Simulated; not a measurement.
# U and J of V in RbVBr3 in the perovskite structure from cRPA

Aim: the screened on-site interactions of V in RbVBr3 in the perovskite structure, for one or more choices of the target bands.

Calculated with an electronic-structure code; PBE, spin-polarised; plane waves, collinear spin, no spin–orbit coupling.

### Step 1. The starting structure

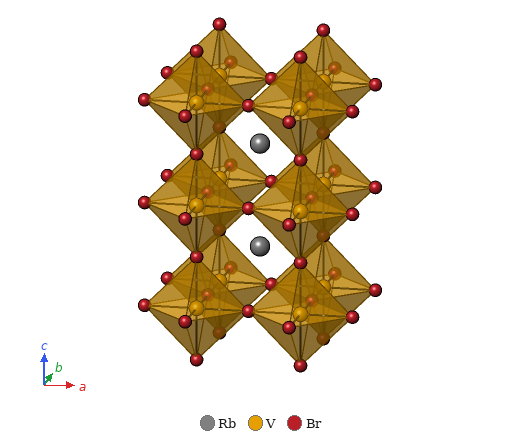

The starting structure, seen slightly off an axis (rubidium grey, vanadium orange, bromine red). 1×1×2 cells are drawn. Some periodic images of atoms are drawn too.

This cell was built for the study (perovskite prototype, lattice guessed from radii), not taken from an experiment; the compound need not form in this structure.

The cell was relaxed beforehand under PBE with U = 2.08 eV on V d, ortho-atomic projectors, from parallel moments.

### Step 2. Finding isolated groups of bands

Constrained RPA removes the screening that the model will treat itself, so the target bands must be set apart from the rest. This run gives the bands on the mesh of the screening.

input.yaml

```yaml
crystal:
  lattice:
    - [5.38, 0.0, 0.0]
    - [0.0, 5.38, 0.0]
    - [0.0, 0.0, 5.38]
  atoms:
    - { symbol: Rb, position: [0.5, 0.5, 0.5] }
    - { symbol: V, position: [0.0, 0.0, 0.0], spin: 2.0 }
    - { symbol: Br, position: [0.5, 0.0, 0.0] }
    - { symbol: Br, position: [0.0, 0.5, 0.0] }
    - { symbol: Br, position: [0.0, 0.0, 0.5] }
magnetization:
  spin_polarized: true
kpoints:
  mp_grid: { grid: [3, 3, 3] }
hamiltonian:
  xc: pbe
scf:
  occupations: { method: fermi_dirac, width: 0.1 }
  n_extra_bands: 16
output:
  eigenvalues: true
  hubbard:
    sites: [{ species: V, l: d }, { species: Br, l: p }]
    band_weights: true
  write_density: true
  write_potential: true
  elf: true
  volumetric_format: npy
```

Run with:

```console
> dft run input.yaml --threads 4 --pin off --max-ram 8192MiB --backend cpu --events-out ev --progress --plain --runs-dir out
```

Numbers of over 12 decimals in the logs are rounded to 6 here.

Output:

```text
scf.n_extra_bands = 16 over 22 filled bands (N_el = 43.0): the run solves 38 bands
Engine: dft, aarch64-unknown-linux-gnu
Pseudopotentials: kind: paw
Pseudopotential: Rb, paw, valence charge 9, recommended cutoff 420 eV (normal), Rb.paw
Pseudopotential: V, paw, valence charge 13, recommended cutoff 420 eV (normal), V.paw
Pseudopotential: Br, paw, valence charge 7, recommended cutoff 420 eV (normal), Br.paw
Functional definition: PBE
  parameter kappa = 0.804
  parameter beta = 0.066725
  exchange = pbe_x(kappa = kappa, mu = beta*pi^2/3)
  correlation = pbe_c(beta = beta)
Crystal: 5 atoms, lattice volume = 155.721 Å³
Basis set: ecut = 420 eV, 2969 PW (Γ)
Bands: 38, of which v1, the nominal top of the filled ones, is band 22 counted from 1 (21 counted from 0)
Symmetry: 48 space group operations
Space group: Pm-3m (ITA 221), of the structure as read, at distance tolerance 5.4e-5 Å
Magnetic group: BNS 221.92 (UNI 1594), of the structure as read, at distance tolerance 5.4e-5 Å
k-points: 4 of 27
Non-local potential: Rb, projectors of the file, l = 0: 3, l = 1: 2, l = 2: 2
Non-local potential: V, projectors of the file, l = 0: 3, l = 1: 2, l = 2: 3, l = 3: 1
Non-local potential: Br, projectors of the file, l = 0: 2, l = 1: 2, l = 2: 2
PAW form: soft (Blöchl's): semilocal exchange-correlation on the pseudo side does not see the compensation charge
PAW one-centre angular grid: Rb, 110 points (default); XC on 64 Gauss nodes
PAW one-centre angular grid: V, 590 points (default); XC on 64 Gauss nodes
PAW one-centre angular grid: Br, 110 points (default); XC on 64 Gauss nodes
Initial density: superposition of atomic densities (chi_scale 0.1, normalization cell, long waves kept (reshape's long-wave potential 0.00 eV rms))
Starting moments: Σ|m| = 2 μB on 1 of 5 sites
Initial wavefunctions: pseudopotential atomic-orbital guess
Functional: x = pbe(κ = 0.804, μ = 0.219515), c = pbe(β = 0.066725)
SCF iter   1: F=—  HF=-14535.980510 eV  |F-HF|=—  |Δ(HF+E_count)|=         —  Δρ=5.93e-2 (↑5.93e-2 ↓1.47e-2)  dr2=7.99e0  dr2_m=1.36e0  M=3.000 μB ∫|m|=3.253 μB  β_m=0.30  ethr=3.10e-3  ⟨swp⟩=6.8  Hψ=1509  notcnv=0  defer=32
Mixer restart at iter 1: flushing history
preconditioner: auto → Resta (q_TF=auto, 2.202 Å⁻¹)  ε∞=3.0  [insulator: Δε(μ)=0.325 eV  Ē_g=11.982 eV  σ=0.100 eV  W_gap=0.60  n_scr=26 (ndim 8)  ℏωp=17.1 eV  f_vac=0.000  D(μ)=5.87/eV (n_scr^D=32)  ε∞_Penn≈3.0]
spin=Collinear: Resta preconditioning applied to the charge; magnetization (m = ρ↑ − ρ↓) channel mixes plain (no charge-response kernel on spin).
[...]
SCF iter  11: F=-14534.975588 eV  HF=-14534.975588 eV  |F-HF|=6.68e-9  |Δ(HF+E_count)|=   1.29e-7  Δρ=3.15e-6 (↑3.15e-6 ↓1.20e-6)  dr2=2.79e-8  dr2_m=1.82e-9  M=3.000 μB ∫|m|=3.120 μB  ethr=2.33e-10  ⟨swp⟩=9.9  Hψ=1633  notcnv=0
SCF 1 converged in 11 iterations: F = -14534.975588 eV  dr2 = 2.79e-8
[...]
SCF converged after 11 iterations
Magnetization: 3.0000 μB (23.0000 up, 20.0000 down)
Absolute magnetization: 3.1152 μB (∫|ρ↑−ρ↓|, with the PAW one-centre terms)
Spin contamination: 0.0129 ħ² per cell (⟨S²⟩ above its minimum at these occupations)
Per-site moments (μB) at R_I (Å): [(0.00278936, 1.569247), (2.562728, 1.109625), (0.00257781, 1.109625), (0.00257781, 1.109625), (0.00257781, 1.109625)]
Free energy (F): -14534.975588 eV
Harris-Foulkes:  -14534.975588 eV  (|F-HF|=6.68e-9)
Internal energy: -14534.921002 eV  (E = F + TS)
E sigma→0 (E₀):  -14534.948295 eV
Entropy (-TS):   -0.054586 eV (-10.917 meV/atom)
Fermi energy:    5.188146 eV
--- Per-component energies (eV) ---
  E_band       = -410.011226
  E_kinetic    = 925.907135
  E_local      = -3056.770305  (includes V_loc(G=0)·N_el)
  E_nonlocal   = 345.477595
  E_hartree    = 1130.837496
  E_xc         = -1052.678551
  E_vxc        = -610.307835  (∫ρ·V_xc dr)
  E_paw        = -10475.181204  (= ΣΔE_a)
  E_vpaw       = -276.001216  (= ΣTr[D̂ρ^β])
  E_aug_tail   = 0.000306  (compensation charges beyond the density's cutoff)
  E_ewald      = -2352.513474
  E_smearing   = -0.054586  (= −TS)
  E_closure    = -0.000000  (closes the sum)
  Σ components = -14534.975588   (vs F -14534.975588, Δ=0.00e0)
--- Band table (eV; the first three rows and the last of 8) ---
  k-point 0 ↑: bands = [... 18 lower, 2.7354, 2.7354, 4.1855, 4.1855, 4.1855, 5.3412, 5.3412, 6.8796, ... 12 higher]
  k-point 1 ↑: bands = [... 18 lower, 2.5702, 2.5702, 4.1974, 4.7277, 4.7277, 5.3429, 5.7519, 8.8095, ... 12 higher]
  k-point 2 ↑: bands = [... 18 lower, 2.1093, 2.8476, 4.7183, 4.7336, 4.8703, 5.4899, 6.8200, 9.4931, ... 12 higher]
  k-point 3 ↓: bands = [... 18 lower, 2.8228, 2.9391, 7.5515, 7.6265, 7.6265, 7.9855, 7.9855, 9.4526, ... 12 higher]
--- Occupation matrices: 4 shells (Löwdin-built; ε = 2.00e-2, provisional) ---
  V1 d_3D: site group Oh (m-3m)
  V1 d_3D up     Tr n = 3.3252  λ = 0.209 0.209 0.969 0.969 0.969  [2× z2 0.50 (Eg 1.00) Eg(1.00) | 3× xz 0.33 (T2g 1.00) T2g(1.00)]
  V1 d_3D dn     Tr n = 0.3962  λ = 0.043 0.043 0.043 0.133 0.133  [3× xz 0.33 (T2g 1.00) T2g(1.00) | 2× z2 0.50 (Eg 1.00) Eg(1.00)]
  Br2 p_4P: site group D4h (4/mmm)
  Br2 p_4P up     Tr n = 2.7869  λ = 0.835 0.976 0.976  [x 1.00 A2u(1.00) | 2× z 0.50 Eu(1.00)]
  Br2 p_4P dn     Tr n = 2.7875  λ = 0.872 0.958 0.958  [x 1.00 A2u(1.00) | 2× z 0.50 Eu(1.00)]
  Br3 p_4P: site group D4h (4/mmm)
  Br3 p_4P up     Tr n = 2.7869  λ = 0.835 0.976 0.976  [y 1.00 A2u(1.00) | 2× z 0.50 Eu(1.00)]
  Br3 p_4P dn     Tr n = 2.7875  λ = 0.872 0.958 0.958  [y 1.00 A2u(1.00) | 2× z 0.50 Eu(1.00)]
  Br4 p_4P: site group D4h (4/mmm)
  Br4 p_4P up     Tr n = 2.7869  λ = 0.835 0.976 0.976  [z 1.00 A2u(1.00) | 2× x 0.50 Eu(1.00)]
  Br4 p_4P dn     Tr n = 2.7875  λ = 0.872 0.958 0.958  [z 1.00 A2u(1.00) | 2× x 0.50 Eu(1.00)]
  Tr n, λ and their labels are of the run-group-symmetrised matrices; stabiliser: 48 of 96 elements of G0×{1,Θ} (closed), max defect 1.8e-15 at τ = 4.2e-3
```

It took 1.6 s on 4 threads of Arm Neoverse V1, shared host; peak memory 0.42 GiB.

Spin moment in the sphere by atom:

```tsv
atom	spin moment in the sphere (μB)
Rb1	0.00
V2	2.56
Br3	0.00
Br4	0.00
Br5	0.00
```

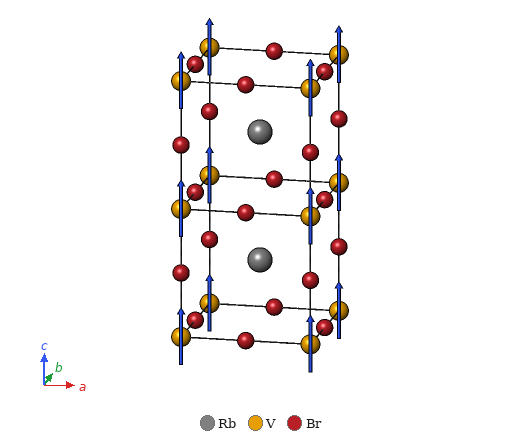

Spin moment in the sphere as arrows, the longest 2.56 μB. Up and down stand for the sign. Arrows give size and sign along the axis of quantisation, drawn up and down the page. 1×1×2 cells are drawn. Some periodic images of atoms are drawn too.

Groups of bands that stay apart from their neighbours at every point of the mesh, lie near the Fermi energy and have the count of the wanted orbitals are tried as targets.

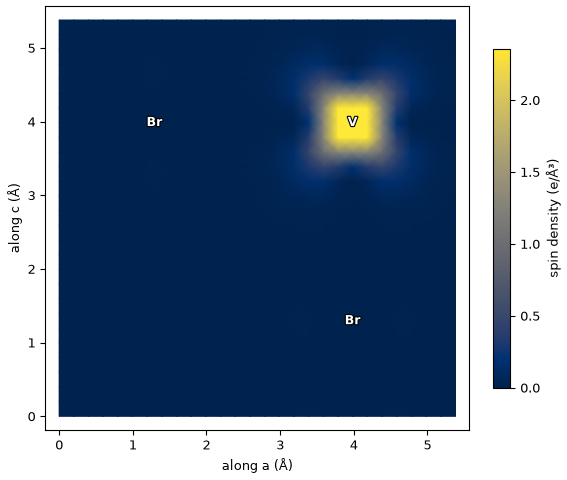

Spin density in the ac plane at fractional y = 0.000, with atoms of V and Br within 0.2 Å of it. The map starts off the cell's origin, so that atoms lie inside it.

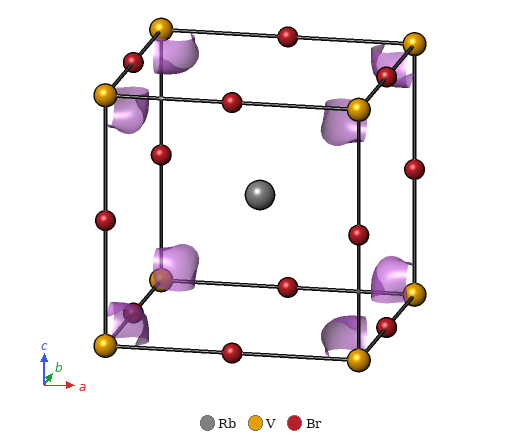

Surface of spin density = 0.16 e/Å³, which holds about 70 % of the integral of its size.

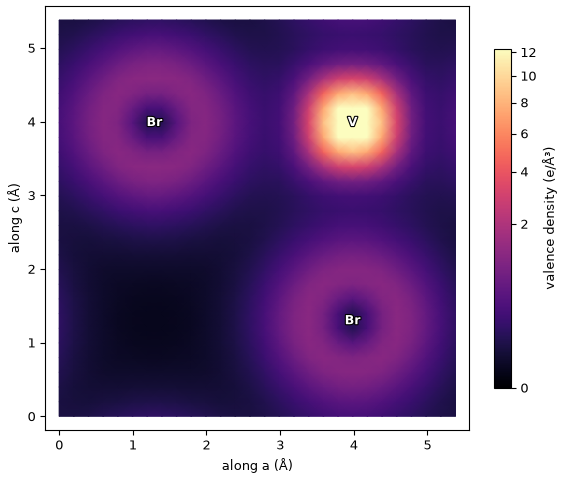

Valence density in the ac plane at fractional y = 0.000, with atoms of V and Br within 0.2 Å of it. It is the smooth field of the valence electrons, not physical close to the nuclei. The map starts off the cell's origin, so that atoms lie inside it. The colour scale is stretched toward low values.

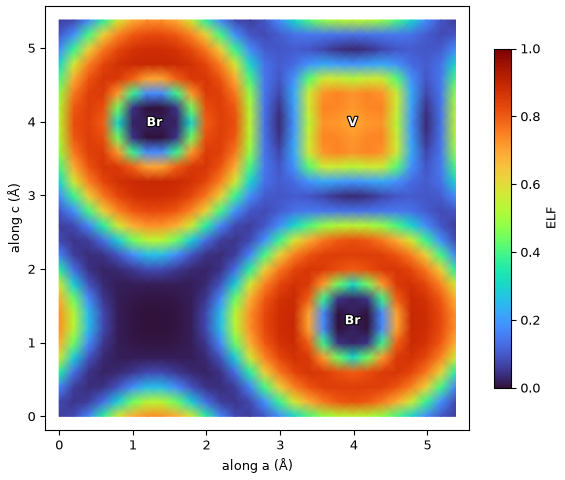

ELF in the ac plane at fractional y = 0.000, with atoms of V and Br within 0.2 Å of it. It is the smooth field of the valence electrons, not physical close to the nuclei. The map starts off the cell's origin, so that atoms lie inside it.

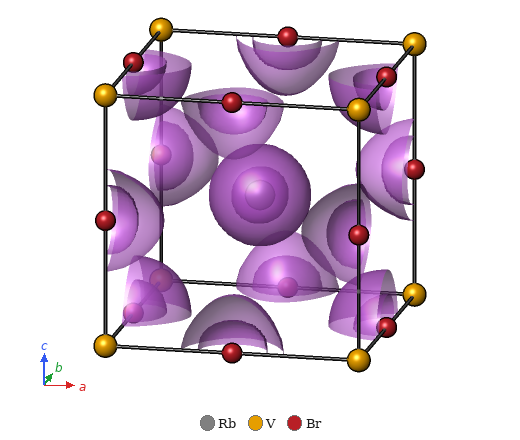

Surface of ELF = 0.82.

### Step 3. Target: d shell, bands v2 to c3 (loose bound)

The whole shell is the model, so no transition inside it screens. The screening is solved for all empty bands at once, to a loose bound.

input.yaml, the sections that differ from step 2:

```yaml
output:
  eigenvalues: true
  crpa:
    kmesh: [3, 3, 3]
    target_bands: [v2, c3]
    projections: [{ species: V, l: d }]
    accuracy: low
# crystal, magnetization, kpoints, hamiltonian, scf: as in step 2
```

Output:

```text
[...]
Crystal: 5 atoms, lattice volume = 155.721 Å³
Basis set: ecut = 420 eV, 2969 PW (Γ)
Bands: 38, of which v1, the nominal top of the filled ones, is band 22 counted from 1 (21 counted from 0)
Symmetry: 48 space group operations
[...]
k-points: 4 of 27
[...]
Starting moments: Σ|m| = 2 μB on 1 of 5 sites
[...]
SCF iter   1: F=—  HF=-14535.980514 eV  |F-HF|=—  |Δ(HF+E_count)|=         —  Δρ=5.93e-2 (↑5.93e-2 ↓1.47e-2)  dr2=7.99e0  dr2_m=1.36e0  M=3.000 μB ∫|m|=3.253 μB  β_m=0.30  ethr=3.10e-3  ⟨swp⟩=6.8  Hψ=1509  notcnv=0  defer=32
[...]
SCF iter  11: F=-14534.975588 eV  HF=-14534.975588 eV  |F-HF|=6.65e-9  |Δ(HF+E_count)|=   1.28e-7  Δρ=3.15e-6 (↑3.15e-6 ↓1.20e-6)  dr2=2.79e-8  dr2_m=1.82e-9  M=3.000 μB ∫|m|=3.120 μB  ethr=2.33e-10  ⟨swp⟩=9.9  Hψ=1631  notcnv=0
SCF 1 converged in 11 iterations: F = -14534.975588 eV  dr2 = 2.79e-8
[...]
NSCF: frozen V_eff on 4 k-points
[...]
cRPA screening: q 1/27
cRPA screening: q 2/27
cRPA screening: q 8/27 (q-point 5)
cRPA screening: q 20/27 (q-point 14)
SCF converged after 11 iterations
Magnetization: 3.0000 μB (23.0000 up, 20.0000 down)
Absolute magnetization: 3.1152 μB (∫|ρ↑−ρ↓|, with the PAW one-centre terms)
[...]
Per-site moments (μB) at R_I (Å): [(0.00278936, 1.569247), (2.562728, 1.109625), (0.00257781, 1.109625), (0.00257781, 1.109625), (0.00257781, 1.109625)]
Free energy (F): -14534.975588 eV
[...]
Internal energy: -14534.921002 eV  (E = F + TS)
E sigma→0 (E₀):  -14534.948295 eV
Entropy (-TS):   -0.054586 eV (-10.917 meV/atom)
Fermi energy:    5.188146 eV
[...]
--- Band table (eV; the first three rows and the last of 8) ---
  k-point 0 ↑: bands = [... 18 lower, 2.7354, 2.7354, 4.1855, 4.1855, 4.1855, 5.3412, 5.3412, 6.8796, ... 12 higher]
  k-point 1 ↑: bands = [... 18 lower, 2.5702, 2.5702, 4.1974, 4.7277, 4.7277, 5.3429, 5.7519, 8.8095, ... 12 higher]
  k-point 2 ↑: bands = [... 18 lower, 2.1093, 2.8476, 4.7183, 4.7336, 4.8703, 5.4899, 6.8200, 9.4931, ... 12 higher]
  k-point 3 ↓: bands = [... 18 lower, 2.8228, 2.9391, 7.5515, 7.6265, 7.6265, 7.9855, 7.9855, 9.4526, ... 12 higher]
--- cRPA (band scheme, projected local orbitals): target bands 21..25 (1-based), 5 Wannier function(s), 3×3×3 mesh, 50 bands' worth read of 55 solved, ecut_chi 136.0 eV, v(q+G=0) probe_charge, pair densities all_electron ---
  bands read: the sum over 50 bands ends inside a degenerate multiplet in 13 slots, whose members it reads at an even weight; the widest, σ=↑ k=0: bands 50 to 52 (counted from 1) at 1/3 each
  χ-basis size per q: N_G = 554..587
  window electrons = 3.0000 (↑ 3.0000, ↓ 0.0000), filled by tetrahedron_uncorrected; constrained ε̄⁻¹(q = 0, 0) head = 0.268725; min gauge Gram eig = 0.7167
  Kanamori averages over each shell's own Wannier functions (sites counted from 0, functions from 1):
    Site 1, 3D, 5 of 5 d orbitals (Wannier functions 1, 2, 3, 4, 5; wannier90's mr 1, 2, 3, 4, 5):
      screened: U = 4.1194 eV, U' = 3.3166 eV, J = 0.3966 eV
      screened d-shell averages: U_bar = F0 = 3.4771 eV, J_bar = 0.5572 eV
      screened uu: U = 4.1967 eV, U' = 3.3720 eV, J = 0.4100 eV
      screened ud: U = 4.1162 eV, U' = 3.3156 eV, J = 0.3961 eV
      screened dd: U = 4.0484 eV, U' = 3.2629 eV, J = 0.3843 eV
      screened, to within: U = 1.2e-1 eV, U' = 1.2e-1 eV, J = 7.0e-3 eV
      screened d-shell averages, to within: U_bar = 1.0e-1 eV, J_bar = 9.9e-3 eV
      screened uu, to within: U = 1.3e-1 eV, U' = 1.3e-1 eV, J = 1.1e-2 eV
      screened ud, to within: U = 1.2e-1 eV, U' = 1.2e-1 eV, J = 1.1e-2 eV
      screened dd, to within: U = 1.1e-1 eV, U' = 1.1e-1 eV, J = 9.9e-3 eV
      bare: V = 15.3180 eV, V' = 14.2875 eV, J = 0.5004 eV
      bare d-shell averages: V_bar = F0 = 14.4936 eV, J_bar = 0.7065 eV
      bare uu: V = 15.6089 eV, V' = 14.5482 eV, J = 0.5167 eV
      bare ud: V = 15.3098 eV, V' = 14.2846 eV, J = 0.4998 eV
      bare dd: V = 15.0436 eV, V' = 14.0327 eV, J = 0.4854 eV
  Hermiticity witness max|P − P†| over intra, direct and exchange elements: 3.11e-15 eV (screened), 1.78e-15 eV (bare)
  Reality witness max|Im| over intra, direct and exchange elements: 1.06e-19 eV (screened), 3.95e-19 eV (bare)
```

The job ended after 37 s (4 threads; peak memory 0.87 GiB).

On average 84 % of these bands' weight lies on the d shell and 6 % on ligand p.

crpa.toml:

```text
format = "dft-crpa/5"
scheme = "band"
gauge = "projected_orbitals"
pair_densities = "all_electron"
channels = "collinear"
target_bands = [21, 25] # 1-based inclusive; [v2, c3]
n_wann = 5
kmesh = [3, 3, 3]
coulomb_singularity = "probe_charge" # how the value at q + G = 0 is made
n_bands = 50 # of the sum over states
n_bands_solved = 55 # n_bands and the guard bands above it
multiplets_cut = [{ spin = "up", ik = 0, bands_in_whole_multiplets = 49, multiplet_ends_at = 52 }, { spin = "up", ik = 1, bands_in_whole_multiplets = 49, multiplet_ends_at = 51 }, { spin = "up", ik = 2, bands_in_whole_multiplets = 49, multiplet_ends_at = 51 }, { spin = "up", ik = 3, bands_in_whole_multiplets = 49, multiplet_ends_at = 51 }, { spin = "up", ik = 6, bands_in_whole_multiplets = 49, multiplet_ends_at = 51 }, { spin = "up", ik = 9, bands_in_whole_multiplets = 49, multiplet_ends_at = 51 }, { spin = "up", ik = 18, bands_in_whole_multiplets = 49, multiplet_ends_at = 51 }, { spin = "down", ik = 1, bands_in_whole_multiplets = 49, multiplet_ends_at = 51 }, { spin = "down", ik = 2, bands_in_whole_multiplets = 49, multiplet_ends_at = 51 }, { spin = "down", ik = 3, bands_in_whole_multiplets = 49, multiplet_ends_at = 51 }, { spin = "down", ik = 6, bands_in_whole_multiplets = 49, multiplet_ends_at = 51 }, { spin = "down", ik = 9, bands_in_whole_multiplets = 49, multiplet_ends_at = 51 }, { spin = "down", ik = 18, bands_in_whole_multiplets = 49, multiplet_ends_at = 51 }] # where n_bands ends inside a multiplet, whose members the sum reads at an even weight
ecut_chi_ev = 136.0 # of the sum over states
n_g_chi_min = 554 # of the sum over states
n_g_chi_max = 587 # of the sum over states
occupation_method = "tetrahedron_uncorrected" # the fill of the pass's bands
window_electrons = 3.0
window_electrons_up = 3.0
window_electrons_down = 0.0
eps_inv_head = 0.26872544773437324 # over all bands where the run has bounds, under no bound itself
head_ev = 0.6802396409687977 # what the value at q + G = 0 adds to the screened u_ev, u_prime_ev and u_bar_ev
gauge_min_gram_eig = 0.7167335894588932
accuracy = "low"
bounded_pairs = "on_site"
relative_bound_asked = 0.05 # of a bounded pair's interaction with itself less a negative term about q + G = 0
relative_bound = 0.03611036577427037 # the widest that a transfer ended at; inf where a lower bound tells none
atom_cut_share = 0.012980912364340645 # the most of relative_bound that the cut of the atoms' weakest response takes off q + G = 0
n_iterations_per_q = [2, 1, 1, 1, 1, 1, 1, 1, 1, 1, 1, 1, 1, 1, 1, 1, 1, 1, 1, 1, 1, 1, 1, 1, 1, 1, 1] # Sternheimer iterations of each transfer, or of the one that it is turned from
solved_q = [0, 1, 4, 13] # counted from 0 in that order: the transfers that were solved themselves
n_responses = 70 # of points of the mesh and spins, over the transfers in solved_q
omitted_band_gap_ev = 14.132478991612079 # the levels above the bands read over the highest of their spin channel that holds electrons, at the least
largest_band_residual_ev = 4.23095281583952e-6
dielectric_floor = 0.9221692444955584 # under the dielectric matrices' eigenvalues off q + G = 0

[[shells]]
site = 1 # counted from 0, as a deck's `site` is
l = "d"
label = "3D" # of the pseudo-atomic shell
wannier_functions = [1, 2, 3, 4, 5] # counted from 1, as the tensor files' indices are
mr = [1, 2, 3, 4, 5] # each function's real harmonic by wannier90's number, 1 to 2l+1, in the order of wannier_functions

[shells.screened]
u_ev = 4.11939890693781
u_prime_ev = 3.316554640718376
j_ev = 0.3966052241770424
u_bar_ev = 3.477123493962263
j_bar_ev = 0.5571740774209291

[shells.screened.uu]
u_ev = 4.196743227656482
u_prime_ev = 3.372048047562184
j_ev = 0.4099867519135295

[shells.screened.ud]
u_ev = 4.116237668410078
u_prime_ev = 3.3156166283320223
j_ev = 0.3960670939650487

[shells.screened.dd]
u_ev = 4.0483770632746
u_prime_ev = 3.262937258647277
j_ev = 0.3842999568645429

[shells.screened_half_width]
u_ev = 0.11143962369518212
u_prime_ev = 0.1113787073570627
j_ev = 0.006985399494642487
u_bar_ev = 0.09984658070219402
j_bar_ev = 0.009883660242889515

[shells.screened_half_width.uu]
u_ev = 0.12032770611921226
u_prime_ev = 0.12031716392063785
j_ev = 0.010141687449947114

[shells.screened_half_width.ud]
u_ev = 0.11350471940823237
u_prime_ev = 0.11344029681319638
j_ev = 0.010014865599541057

[shells.screened_half_width.dd]
u_ev = 0.10729385325026737
u_prime_ev = 0.1069001715412881
j_ev = 0.009890420561009996

[shells.bare]
v_ev = 15.318014762411632
v_prime_ev = 14.287501590753589
j_ev = 0.5004250215552697
v_bar_ev = 14.493604225085198
j_bar_ev = 0.7065276558868784

[shells.bare.uu]
v_ev = 15.60885895123555
v_prime_ev = 14.54817943022274
j_ev = 0.5167365873047922

[shells.bare.ud]
v_ev = 15.309821508892716
v_prime_ev = 14.284550692721359
j_ev = 0.4997662150228958

[shells.bare.dd]
v_ev = 15.043557080625547
v_prime_ev = 14.032725547348907
j_ev = 0.48543106887049525
```

```tsv
shell	U (eV)	U′ (eV)	J (eV)	bare U (eV)	bare J (eV)
V2 d	4.12	3.32	0.40	15.32	0.50
```

(Continued in part 2 of 2.)

[Logs and program files are shortened in this print: banners, set-up blocks, solver, clock and traceback lines can be left out without a mark of their own.]

[Logs are printed without paths, hosts, clocks, repeated set-up lines and the standing remarks that a program may print on its own settings, such as how far it seeks lower states.]

[Hosts, paths, dates, database ids (printed as entryN), source tags and the programs' standing remarks are cut or masked in the printed files.]

[Where a cell is said to come from a database of computed structures, the database is the Materials Project.]
